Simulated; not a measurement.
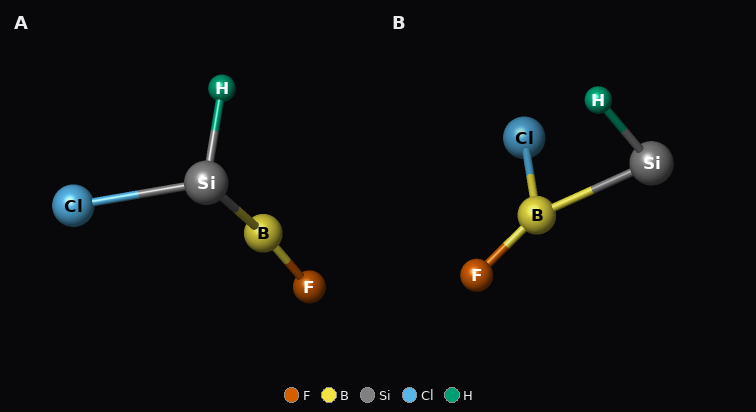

2 stationary structures of one formula. Geometries: PBE0-D4/def2-TZVP. Electronic energies: r2SCAN-D4/def2-TZVPP, without zero-point energy. No frequency run is at hand to confirm each as a minimum.

Which is lowest in energy, and by how much?

B is lowest (C1); A lies 0.331 eV above it (C1).

Give E(B) − E(A) in eV at these levels too: B3LYP-D4/def2-TZVPP; PBE0-D4/def2-TZVP; RHF-CCSD(T) (frozen core)/def2-TZVPP; r2SCAN-D4/def2-TZVPP; ωB97M-V/def2-TZVPP; PBE-D4/def2-TZVPP; PBE0-D4/def2-TZVPP.

```csv
level,E(B) − E(A) (eV)
B3LYP-D4/def2-TZVPP,−0.372
PBE0-D4/def2-TZVP,−0.421
RHF-CCSD(T) (frozen core)/def2-TZVPP,−0.401
r2SCAN-D4/def2-TZVPP,−0.331
ωB97M-V/def2-TZVPP,−0.473
PBE-D4/def2-TZVPP,−0.363
PBE0-D4/def2-TZVPP,−0.420
```

Run times: 14 timed runs behind this (inputs of 5 atoms) took 2.2 s to 7.8 min of wall time each (median 5.5 s), on 2 threads of Arm Neoverse N1. The hosts were shared with other jobs. The program was a development build.
